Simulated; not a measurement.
# CrSe3: one candidate structure

Where does CrSe3 go from the start given, BiF3 (D0_3) type (Fm-3m, No. 225)?

Computed with an electronic-structure code (DFT PBE, scalar-relativistic, plane waves, PAW, unless a step's input says otherwise).

### Step 1. The starting structure

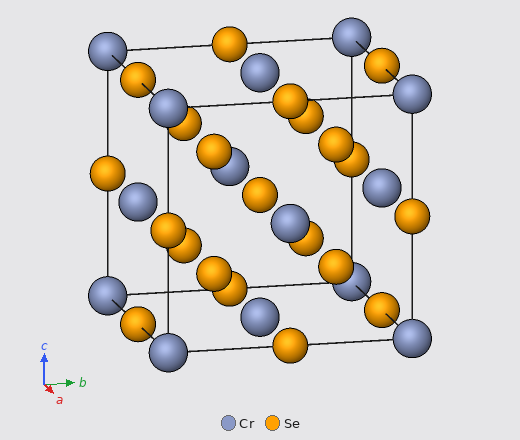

The starting structure, seen slightly off an axis (chromium light blue, selenium orange). Atoms on the faces are drawn again on the opposite ones. The cell drawn here is the conventional one.

Coordinates:

```cif
data_structure
_symmetry_space_group_name_H-M 'Fm-3m'
_symmetry_Int_Tables_number 225
_cell_length_a 7.4394
_cell_length_b 7.4394
_cell_length_c 7.4394
_cell_angle_alpha 90.000
_cell_angle_beta 90.000
_cell_angle_gamma 90.000
_cell_volume 411.72
loop_
_atom_site_label
_atom_site_type_symbol
_atom_site_symmetry_multiplicity
_atom_site_Wyckoff_symbol
_atom_site_fract_x
_atom_site_fract_y
_atom_site_fract_z
_atom_site_occupancy
Cr1 Cr 4 a 0.00000 0.00000 0.00000 1
Se1 Se 4 b 0.50000 0.00000 0.00000 1
Se2 Se 8 c 0.25000 0.75000 0.75000 1
```

### Step 2. A first look at the start

Contents of input.yaml:

```yaml
crystal:
  lattice:
    - [0.0, 3.7196798041, 3.7196798041]
    - [3.7196798041, 0.0, 3.7196798041]
    - [3.7196798041, 3.7196798041, 0.0]
  atoms:
    - { symbol: Cr, position: [0.0, 0.0, 0.0], spin: 3.0 }
    - { symbol: Se, position: [0.5, 0.5, 0.5] }
    - { symbol: Se, position: [0.25, 0.25, 0.25] }
    - { symbol: Se, position: [0.75, 0.75, 0.75] }
basis:
  ecutwfc: 420
kpoints:
  mp_grid: { grid: [4, 4, 4] }
hamiltonian:
  xc: pbe
scf:
  occupations: { method: gaussian, width: 0.1 }
  lower_state_search: "off"
output:
  forces: true
  stress: true
  eigenvalues: true
  populations: true
magnetization:
  spin_polarized: true
```

Started as:

```sh
> dft run input.yaml --threads 1 --pin off --max-ram 2560MiB --backend cpu --events-out ev --progress --plain --runs-dir out
```

Log (excerpt; [...] marks lines left out):

```text
[...]
SCF converged after 15 iterations
Magnetization: 3.9462 μB (32.9731 up, 29.0269 down)
Absolute magnetization: 5.0663 μB (∫|ρ↑−ρ↓|, with the PAW one-centre terms)
Spin contamination: 0.4939 ħ² per cell (⟨S²⟩ above its minimum at these occupations)
Per-site moments (μB) at R_I (Å): [(4.066015451655348, 1.3288015967714912), (0.16834105704919328, 1.3288015967714912), (-0.2568920605182377, 1.3288015967714912), (-0.2568920605182368, 1.3288015967714912)]
Free energy (F): -19781.847680 eV
[...]
E sigma→0 (E₀):  -19781.829217 eV
Entropy (-TS):   -0.036926 eV (-9.232 meV/atom)
Fermi energy:    7.404689 eV
[...]
--- Forces (eV/Å), atoms counted from 1 ---
  atom   1  Cr    -0.00000000     0.00000000    -0.00000000
  atom   2  Se    -0.00000000     0.00000000    -0.00000000
  atom   3  Se    -0.00000000    -0.00000000     0.00000000
  atom   4  Se    -0.00000000    -0.00000000    -0.00000000
[...]
--- Stress (GPa, compression-positive) ---
      -10.197610      -0.000000      -0.000000
       -0.000000     -10.197610      -0.000000
        0.000000      -0.000000     -10.197610
  P = ⅓ Tr σ = -10.1976 GPa (-101.976 kbar)
--- Band table (eV; the first three rows and the last of 16) ---
[...]
--- Löwdin populations: 4 sites ---
  site symbol       q [e]    m [muB]
     0     Cr     13.2330     4.2977
     1     Se     16.0154     0.2147
     2     Se     16.2718    -0.3068
     3     Se     16.2718    -0.3068
  spilling = 0.003354 (of n_electrons = 62.000000)
```

Wall time 8.7 s (1 thread of Intel Xeon Platinum 8488C (Sapphire Rapids), shared host); peak memory 0.43 GiB.

Site by site:

| atom | moment in the atom's sphere (μB) | Löwdin electrons |
| --- | --- | --- |
| Cr1 | 4.07 | 13.23 |
| Se2 | 0.17 | 16.02 |
| Se3 | -0.26 | 16.27 |
| Se4 | -0.26 | 16.27 |

The Löwdin counts miss 0.21 of the 62 electrons, which the atomic orbitals do not span, so they are no charges.

Read-out: pressure -10.2 GPa, largest force 0.00 eV/Å, gap on this mesh none (metal). Stress or forces are large, so a loose relaxation on a coarse mesh comes first.

### Step 3. A loose first relaxation

Contents of input.yaml:

```yaml
crystal:
  lattice:
    - [0.0, 3.7196798041, 3.7196798041]
    - [3.7196798041, 0.0, 3.7196798041]
    - [3.7196798041, 3.7196798041, 0.0]
  atoms:
    - { symbol: Cr, position: [0.0, 0.0, 0.0], spin: 4.47 }
    - { symbol: Se, position: [0.5, 0.5, 0.5], spin: 0.19 }
    - { symbol: Se, position: [0.25, 0.25, 0.25], spin: -0.28 }
    - { symbol: Se, position: [0.75, 0.75, 0.75], spin: -0.28 }
basis:
  ecutwfc: 420
kpoints:
  mp_grid: { grid: [4, 4, 4] }
hamiltonian:
  xc: pbe
scf:
  occupations: { method: gaussian, width: 0.1 }
  lower_state_search: "off"
output:
  forces: true
  stress: true
  eigenvalues: true
  populations: true
magnetization:
  spin_polarized: true
relax:
  adjacent_minimum: "off"
  f_tol: 0.04
  max_steps: 70
  cell: { stress_tol: 0.4 }
```

Started as:

```sh
> dft run input.yaml --threads 1 --pin off --max-ram 2560MiB --backend cpu --events-out ev --progress --plain --runs-dir out
```

Log:

```text
Warning: RAYON_NUM_THREADS=1 ignored (pool sized by the plan → 1); use --threads N
Engine: dft, x86_64-unknown-linux-gnu
Pseudopotentials: kind: paw
Pseudopotential: Cr, paw, valence charge 14, recommended cutoff 420 eV (normal), Cr.paw
Pseudopotential: Se, paw, valence charge 16, recommended cutoff 420 eV (normal), Se.paw
Functional definition: PBE
  parameter kappa = 0.804
  parameter beta = 0.06672455060314922
  exchange = pbe_x(kappa = kappa, mu = beta*pi^2/3)
  correlation = pbe_c(beta = beta)
Crystal: 4 atoms, lattice volume = 102.931 Å³
Basis set: ecut = 420 eV, 1989 PW (Γ), exchange–correlation on 72×72×72 points (8 copies of the dense FFT grid, shifted against one another)
Bands: 41, of which v1, the nominal top of the filled ones, is band 31 counted from 1 (30 counted from 0)
Symmetry: 48 space group operations
Space group: Fm-3m (ITA 225), of the structure as read, at distance tolerance 4.7e-5 Å
Magnetic group: BNS 225.116 (UNI 1618), of the structure as read, at distance tolerance 4.7e-5 Å
k-points: 8 of 64
Non-local potential: Cr, projectors of the file, l = 0: 3, l = 1: 2, l = 2: 3, l = 3: 1
Non-local potential: Se, projectors of the file, l = 0: 2, l = 1: 2, l = 2: 3, l = 3: 1
PAW form: soft (Blöchl's): semilocal exchange-correlation on the pseudo side does not see the compensation charge
PAW one-centre angular grid: Cr, 590 points (default); XC on 64 Gauss nodes
PAW one-centre angular grid: Se, 590 points (default); XC on 64 Gauss nodes
Initial density: superposition of atomic densities (chi_scale 0.1, normalization cell, long waves kept (reshape's long-wave potential 0.00 eV rms))
Starting moments: Σ|m| = 5.22 μB on 4 of 4 sites
Initial wavefunctions: pseudopotential atomic-orbital guess
Functional: x = pbe(κ = 0.804, μ = 0.2195149727645171), c = pbe(β = 0.06672455060314922)
SCF iter   1: F=—  HF=-19782.418949 eV  |F-HF|=—  |Δ(HF+E_count)|=         —  Δρ=4.61e-2 (↑3.28e-2 ↓4.61e-2)  dr2=7.86e0  dr2_m=4.53e-1  M=4.470 μB ∫|m|=4.858 μB  β_m=0.30  ethr=3.10e-3  ⟨swp⟩=6.9  Hψ=2302  notcnv=0
preconditioner: auto → Kerker (q_TF=auto, 2.507 Å⁻¹)  [metal: Δε(μ)=0.009 eV  Ē_g=8.275 eV  σ=0.100 eV  W_gap=0.05  n_scr=26 (ndim 8)  ℏωp=17.9 eV  f_vac=0.000  D(μ)=5.92/eV (n_scr^D=58)]
spin=Collinear: Kerker preconditioning applied to the charge; magnetization (m = ρ↑ − ρ↓) channel mixes plain (no charge-response kernel on spin).
SCF iter   2: F=—  HF=-19781.690809 eV  |F-HF|=—  |Δ(HF+E_count)|=   7.28e-1  Δρ=3.64e-2 (↑3.64e-2 ↓2.68e-2)  dr2=5.56e-1  dr2_m=8.45e-1  M=3.991 μB ∫|m|=4.696 μB  β_m=0.30  ethr=3.10e-3  ⟨swp⟩=2.8  Hψ=1058  notcnv=0  defer=41
SCF iter   3: F=—  HF=-19781.772309 eV  |F-HF|=—  |Δ(HF+E_count)|=   8.15e-2  Δρ=1.97e-2 (↑1.82e-2 ↓1.97e-2)  dr2=3.32e-1  dr2_m=2.91e-1  M=4.105 μB ∫|m|=4.841 μB  β_m=0.30  ethr=8.97e-4  ⟨swp⟩=2.1  Hψ=874  notcnv=0  defer=41
SCF iter   4: F=—  HF=-19781.802796 eV  |F-HF|=—  |Δ(HF+E_count)|=   3.05e-2  Δρ=3.21e-2 (↑3.21e-2 ↓1.34e-2)  dr2=7.60e-1  dr2_m=4.49e-1  M=3.675 μB ∫|m|=4.670 μB  β_m=0.30  ethr=5.36e-4  ⟨swp⟩=2.0  Hψ=894  notcnv=0  defer=41
SCF iter   5: F=—  HF=-19781.827460 eV  |F-HF|=—  |Δ(HF+E_count)|=   2.47e-2  Δρ=1.00e-2 (↑9.54e-3 ↓1.00e-2)  dr2=3.11e-1  dr2_m=3.12e-2  M=4.183 μB ∫|m|=4.990 μB  β_m=0.30  ethr=5.36e-4  ⟨swp⟩=2.1  Hψ=965  notcnv=0  defer=39
SCF iter   6: F=—  HF=-19781.829962 eV  |F-HF|=—  |Δ(HF+E_count)|=   2.50e-3  Δρ=1.67e-2 (↑1.67e-2 ↓6.92e-3)  dr2=2.16e-1  dr2_m=1.23e-1  M=3.788 μB ∫|m|=4.816 μB  β_m=0.30  ethr=5.01e-4  ⟨swp⟩=2.0  Hψ=787  notcnv=0  defer=39
SCF iter   7: F=—  HF=-19781.833334 eV  |F-HF|=—  |Δ(HF+E_count)|=   3.37e-3  Δρ=6.46e-3 (↑6.46e-3 ↓4.29e-3)  dr2=1.65e-2  dr2_m=2.60e-2  M=3.897 μB ∫|m|=4.915 μB  β_m=1.00  ethr=3.49e-4  ⟨swp⟩=1.5  Hψ=715  notcnv=0  defer=39
SCF iter   8: F=—  HF=-19781.848718 eV  |F-HF|=—  |Δ(HF+E_count)|=   1.54e-2  Δρ=3.21e-3 (↑3.21e-3 ↓1.26e-3)  dr2=7.27e-3  dr2_m=4.44e-3  M=3.961 μB ∫|m|=5.045 μB  β_m=1.00  ethr=2.66e-5  ⟨swp⟩=1.9  Hψ=963  notcnv=0  defer=39
SCF iter   9: F=—  HF=-19781.849375 eV  |F-HF|=—  |Δ(HF+E_count)|=   6.57e-4  Δρ=3.83e-3 (↑3.83e-3 ↓1.09e-3)  dr2=3.56e-2  dr2_m=2.24e-3  M=4.010 μB ∫|m|=5.104 μB  β_m=1.00  ethr=1.17e-5  ⟨swp⟩=1.1  Hψ=629  notcnv=0  defer=39
SCF iter  10: F=—  HF=-19781.846690 eV  |F-HF|=—  |Δ(HF+E_count)|=   2.69e-3  Δρ=1.85e-3 (↑1.85e-3 ↓1.29e-3)  dr2=4.05e-4  dr2_m=2.31e-3  M=3.945 μB ∫|m|=5.077 μB  β_m=0.30  ethr=1.17e-5  ⟨swp⟩=1.5  Hψ=660  notcnv=0  defer=39
SCF iter  11: F=—  HF=-19781.847251 eV  |F-HF|=—  |Δ(HF+E_count)|=   5.61e-4  Δρ=2.01e-3 (↑2.01e-3 ↓8.86e-4)  dr2=1.99e-3  dr2_m=1.95e-3  M=3.932 μB ∫|m|=5.072 μB  β_m=0.30  ethr=6.54e-7  ⟨swp⟩=1.7  Hψ=706  notcnv=0  defer=39
Mixer restart at iter 11: flushing history
spin-set hold released at iteration 11 (site moments contracting): the magnetisation degrees of freedom join the quasi-Newton model from the next iteration; the mixer history was flushed
SCF iter  12: F=—  HF=-19781.847484 eV  |F-HF|=—  |Δ(HF+E_count)|=   2.33e-4  Δρ=6.61e-4 (↑1.52e-4 ↓6.61e-4)  dr2=6.86e-4  dr2_m=1.01e-4  M=3.956 μB ∫|m|=5.089 μB  β_m=0.32  ethr=6.54e-7  ⟨swp⟩=2.0  Hψ=828  notcnv=0  defer=39
SCF iter  13: F=—  HF=-19781.847618 eV  |F-HF|=—  |Δ(HF+E_count)|=   1.34e-4  Δρ=1.52e-3 (↑1.52e-3 ↓4.70e-4)  dr2=1.80e-3  dr2_m=9.07e-4  M=3.929 μB ∫|m|=5.076 μB  β_m=0.09  ethr=6.54e-7  ⟨swp⟩=2.0  Hψ=778  notcnv=0  defer=39  recentre
SCF iter  14: F=—  HF=-19781.847537 eV  |F-HF|=—  |Δ(HF+E_count)|=   8.03e-5  Δρ=4.84e-4 (↑3.36e-4 ↓4.84e-4)  dr2=3.96e-5  dr2_m=1.56e-4  M=3.947 μB ∫|m|=5.086 μB  β_m=0.36  ethr=6.54e-7  ⟨swp⟩=1.5  Hψ=678  notcnv=0  defer=39
SCF iter  15: F=—  HF=-19781.847663 eV  |F-HF|=—  |Δ(HF+E_count)|=   1.26e-4  Δρ=5.15e-5 (↑4.89e-5 ↓5.15e-5)  dr2=1.06e-6  dr2_m=2.12e-6  M=3.942 μB ∫|m|=5.091 μB  β_m=0.69  ethr=6.39e-8  ⟨swp⟩=2.0  Hψ=1009  notcnv=0  defer=39
SCF iter  16: F=—  HF=-19781.847679 eV  |F-HF|=—  |Δ(HF+E_count)|=   1.53e-5  Δρ=4.36e-5 (↑4.36e-5 ↓2.21e-5)  dr2=2.67e-6  dr2_m=7.38e-7  M=3.943 μB ∫|m|=5.093 μB  β_m=0.84  ethr=1.71e-9  ⟨swp⟩=2.0  Hψ=1125  notcnv=0  defer=39
SCF iter  17: F=—  HF=-19781.847680 eV  |F-HF|=—  |Δ(HF+E_count)|=   1.02e-6  Δρ=1.33e-5 (↑1.33e-5 ↓1.28e-5)  dr2=4.19e-7  dr2_m=1.18e-7  M=3.944 μB ∫|m|=5.095 μB  β_m=0.85  ethr=1.71e-9  ⟨swp⟩=2.0  Hψ=959  notcnv=0  defer=39
iter 18 did not close the SCF: its close was put off for a magnetic moment that had not settled (scf_convergence_deferred on its scf_iter line)
SCF iter  18: F=-19781.847680 eV  HF=-19781.847680 eV  |F-HF|=1.94e-8  |Δ(HF+E_count)|=   9.92e-8  Δρ=8.32e-6 (↑8.32e-6 ↓6.11e-6)  dr2=2.85e-8  dr2_m=4.63e-8  M=3.944 μB ∫|m|=5.095 μB  β_m=0.93  ethr=1.61e-10  ⟨swp⟩=7.7  Hψ=2905  notcnv=0
SCF iter  19: F=—  HF=-19781.847680 eV  |F-HF|=—  |Δ(HF+E_count)|=   1.50e-7  Δρ=9.09e-6 (↑9.09e-6 ↓3.11e-6)  dr2=1.14e-7  dr2_m=2.37e-8  M=3.945 μB ∫|m|=5.095 μB  β_m=0.91  ethr=4.60e-11  ⟨swp⟩=2.1  Hψ=1120  notcnv=0
SCF iter  20: F=-19781.847680 eV  HF=-19781.847680 eV  |F-HF|=6.97e-8  |Δ(HF+E_count)|=   4.12e-8  Δρ=7.37e-6 (↑7.37e-6 ↓2.60e-6)  dr2=8.21e-8  dr2_m=1.43e-8  M=3.946 μB ∫|m|=5.096 μB  ethr=4.60e-11  ⟨swp⟩=1.6  Hψ=1910  notcnv=0
SCF 1 converged in 20 iterations: F = -19781.847680 eV  dr2 = 8.21e-8
relax step   1: F+E_penalty+E_count = -19781.84767982 eV  Δ(F+E_penalty+E_count) = +0.000e0 eV  max|allowed force component| = 4.048e-18 eV/Å  Δτ_max = 0.0000 Å  P = -10.198 GPa  Ω = 102.931 Å³  (20 SCF iters, dr2 threshold 1.00e-7 eV, accepted)
[... 20 lines left out ...]
relax step   2: F+E_penalty+E_count = -19782.67036827 eV  Δ(F+E_penalty+E_count) = -8.227e-1 eV  max|allowed force component| = 1.576e-17 eV/Å  Δτ_max = 0.0000 Å  P = -7.801 GPa  Ω = 88.599 Å³  energy of the carried Pulay correction = +1.498e-3 eV  (10 SCF iters, dr2 threshold 4.00e-7 eV, accepted)
[... 16 lines left out ...]
relax step   3: F+E_penalty+E_count = -19783.08750266 eV  Δ(F+E_penalty+E_count) = -4.171e-1 eV  max|allowed force component| = 3.094e-17 eV/Å  Δτ_max = 0.0000 Å  P = -1.375 GPa  Ω = 75.664 Å³  energy of the carried Pulay correction = +3.057e-3 eV  (9 SCF iters, dr2 threshold 4.00e-7 eV, accepted)
[... 13 lines left out ...]
relax step   4: F+E_penalty+E_count = -19783.09259817 eV  Δ(F+E_penalty+E_count) = -5.096e-3 eV  max|allowed force component| = 2.776e-17 eV/Å  Δτ_max = 0.0000 Å  P = +0.774 GPa  Ω = 73.375 Å³  energy of the carried Pulay correction = +3.357e-3 eV  (9 SCF iters, dr2 threshold 4.00e-7 eV, accepted)
[... 12 lines left out ...]
relax step   5: F+E_penalty+E_count = -19783.09435103 eV  Δ(F+E_penalty+E_count) = -1.753e-3 eV  max|allowed force component| = 3.672e-17 eV/Å  Δτ_max = 0.0000 Å  P = +0.011 GPa  Ω = 74.139 Å³  energy of the carried Pulay correction = +3.256e-3 eV  (8 SCF iters, dr2 threshold 4.00e-7 eV, accepted)
[... 13 lines left out ...]
relax step   6: F+E_penalty+E_count = -19783.09178829 eV  Δ(F+E_penalty+E_count) = +2.563e-3 eV  max|allowed force component| = 3.469e-17 eV/Å  Δτ_max = 0.0000 Å  P = +0.009 GPa  Ω = 74.139 Å³  stress off target by 8.89e-3 GPa  SCF on the basis re-selected at this cell (its energy is not comparable with the rows above)  (8 SCF iters)
basis re-selected at this cell: Δ(F+E_penalty+E_count) = +2.563e-3 eV, ΔP = -0.002 GPa vs the last step (what re-selecting the basis moved, of the pressure what is left beyond the Pulay correction that the steps carried, after the strain that the cell walked since its last selection, with what the two solves' SCF thresholds leave and, on support functions, any second-order correction that the steps lacked; it is no measure of the basis error at this ecutwfc). The dense FFT grid was sized anew with the basis: this SCF ran on 32×32×32 points, the steps before it on 36×36×36, so part of this shift can come from that change (see relax.cell in the input reference). This SCF's stress stands 8.89e-3 GPa from its target on what of the cell is left free (relax.cell.stress_tol is 4.00e-1 GPa) and its largest allowed force component is 3.47e-17 eV/Å (relax.f_tol is 4.00e-2 eV/Å): within both
SCF converged after 8 iterations
Magnetization: 3.0124 μB (32.5062 up, 29.4938 down)
Absolute magnetization: 3.8882 μB (∫|ρ↑−ρ↓|, with the PAW one-centre terms)
Spin contamination: 0.3471 ħ² per cell (⟨S²⟩ above its minimum at these occupations)
Per-site moments (μB) at R_I (Å): [(3.2372634436943417, 1.1911301470705884), (-0.010051699283276722, 1.1911301470705884), (-0.1847263007161267, 1.1911301470705884), (-0.18472630071612667, 1.1911301470705884)]
Free energy (F): -19783.091788 eV
Harris-Foulkes:  -19783.091788 eV  (|F-HF|=8.91e-10)
Internal energy: -19783.077624 eV  (E = F + TS)
E sigma→0 (E₀):  -19783.084706 eV
Entropy (-TS):   -0.014164 eV (-3.541 meV/atom)
Fermi energy:    12.530792 eV
--- Per-component energies (eV) ---
  E_band       = -1205.207406
  E_kinetic    = 693.931510
  E_local      = -7521.240187  (includes V_loc(G=0)·N_el)
  E_nonlocal   = -1698.626042
  E_hartree    = 3691.644931
  E_xc         = -449.551359
  E_vxc        = -469.107332  (∫ρ·V_xc dr)
  E_paw        = -6935.492995  (= ΣΔE_a)
  E_vpaw       = 406.547387  (= ΣTr[D̂ρ^β])
  E_aug_tail   = -0.001454  (compensation charges beyond the density's cutoff)
  E_ewald      = -7563.742029
  E_smearing   = -0.014164  (= −TS)
  E_closure    = 0.000000  (closes the sum)
  Σ components = -19783.091788   (vs F -19783.091788, Δ=0.00e0)
--- Forces (eV/Å), atoms counted from 1 ---
  atom   1  Cr     0.00000000     0.00000000    -0.00000000
  atom   2  Se     0.00000000    -0.00000000    -0.00000000
  atom   3  Se     0.00000000     0.00000000     0.00000000
  atom   4  Se    -0.00000000    -0.00000000    -0.00000000
  max |Σ_I F_I| component: 1.73e-18 eV/Å
--- Stress (GPa, compression-positive) ---
        0.008893      -0.000000      -0.000000
       -0.000000       0.008893      -0.000000
       -0.000000      -0.000000       0.008893
  P = ⅓ Tr σ = 0.0089 GPa (0.089 kbar)
--- Band table (eV; the first three rows and the last of 16) ---
  k-point 0 ↑: bands = ["-60.3333", "-36.1212", "-36.1212", "-36.1212", "-36.1203", "-36.1203", "-35.6924", "-35.6924", "-35.6908", "-35.6908", "-35.6908", "-35.6889", "-35.6889", "-35.6889", "-35.6874", "-35.6874", "-31.6938", "-31.6938", "-31.6938", "-3.5357", "0.7293", "1.7431", "7.8658", "7.8658", "7.8658", "8.6694", "8.6694", "8.6694", "10.7763", "10.7763", "12.1018", "12.1018", "12.1018", "12.7513", "12.7513", "12.7513", "15.3622", "18.0947", "18.0947", "20.8340", "20.8340"]
[... 3 lines left out ...]
--- Relaxed structure (5 steps of the walk, 5 accepted, 1 SCFs on fresh bases) ---
  F+E_penalty+E_count = -19783.09178829 eV   max|allowed force component| = 3.469e-17 eV/Å   (the final SCF, on the basis selected at the relaxed cell)
  cell:  # Å, volume = 74.1385 Å³
    - [5.222756386432273e-34, 3.334299689944644, 3.334299689944644]
    - [3.334299689944644, -7.699694511929549e-34, 3.334299689944644]
    - [3.334299689944644, 3.334299689944644, 8.732880346873024e-34]
  atoms:
    - { symbol: Cr, position: [2.948848681626479e-34, -3.6016202262046318e-34, -7.319873013433814e-35] }
    - { symbol: Se, position: [0.4999999999999999, 0.4999999999999999, 0.4999999999999999] }
    - { symbol: Se, position: [0.24999999999999994, 0.24999999999999994, 0.24999999999999994] }
    - { symbol: Se, position: [0.7499999999999998, 0.7499999999999998, 0.7499999999999998] }
--- Löwdin populations: 4 sites ---
  site symbol       q [e]    m [muB]
     0     Cr     13.3883     3.4844
     1     Se     15.9775    -0.0113
     2     Se     16.1548    -0.2371
     3     Se     16.1548    -0.2371
  spilling = 0.005235 (of n_electrons = 62.000000)
```

Run time: 30 s. Hardware: 1 thread of Intel Xeon Platinum 8488C (Sapphire Rapids), shared host; peak memory 0.45 GiB.

Step by step:

| step | E - E(step 1) (eV/cell) | largest force component (eV/Å) | pressure (GPa) | volume (Å³) |
| --- | --- | --- | --- | --- |
| 1 | 0.0000 | 0.0000 | -10.20 | 102.93 |
| 2 | -0.8227 | 0.0000 | -7.80 | 88.60 |
| 3 | -1.2398 | 0.0000 | -1.38 | 75.66 |
| 4 | -1.2449 | 0.0000 | 0.77 | 73.37 |
| 5 | -1.2467 | 0.0000 | 0.01 | 74.14 |
| 6 | -1.2441 | 0.0000 | 0.01 | 74.14 |

Step 1 is the start. Step 6 repeats the geometry before it on a plane-wave basis chosen anew for that cell, so its energy need not be comparable with the rows above.

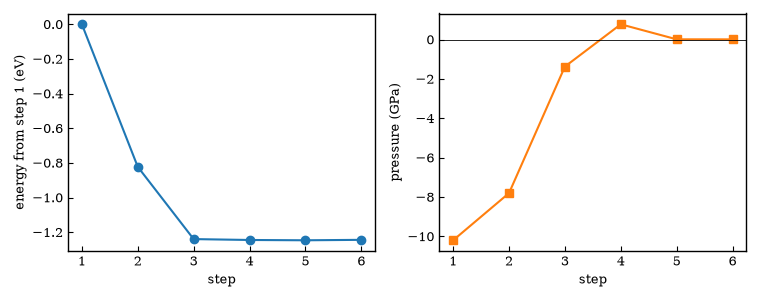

Energy and pressure along the relaxation.

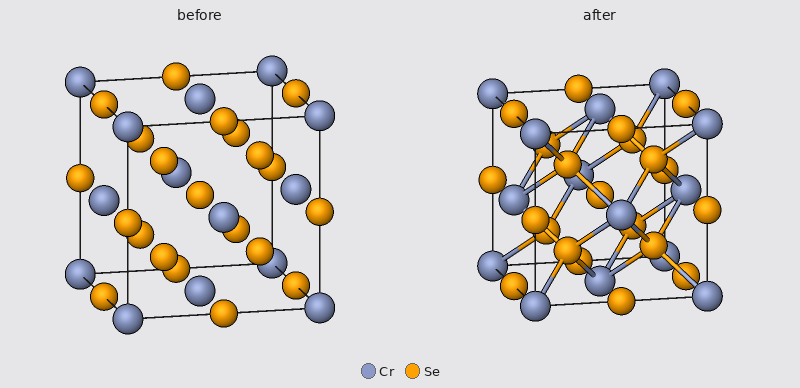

Before and after, at one scale.

Lengths and angles in the start's conventional setting:

|  | before | after | change |
| --- | --- | --- | --- |
| a (Å) | 7.439 | 6.669 | -10.4 % |
| b (Å) | 7.439 | 6.669 | -10.4 % |
| c (Å) | 7.439 | 6.669 | -10.4 % |
| volume (Å³/atom) | 25.73 | 18.53 | -28.0 % |
| shortest distance (Å) | 3.221 | 2.888 | -10.4 % |
| space group (0.01 Å) | Fm-3m | Fm-3m | same |

The run keeps the 48 symmetry operations of the start, so it could not have lowered the symmetry.

Site by site:

| atom | moment in the atom's sphere (μB) | Löwdin electrons |
| --- | --- | --- |
| Cr1 | 3.24 | 13.39 |
| Se2 | -0.01 | 15.98 |
| Se3 | -0.18 | 16.15 |
| Se4 | -0.18 | 16.15 |

The Löwdin counts miss 0.32 of the 62 electrons, which the atomic orbitals do not span, so they are no charges.

[end of part 1 of 2]
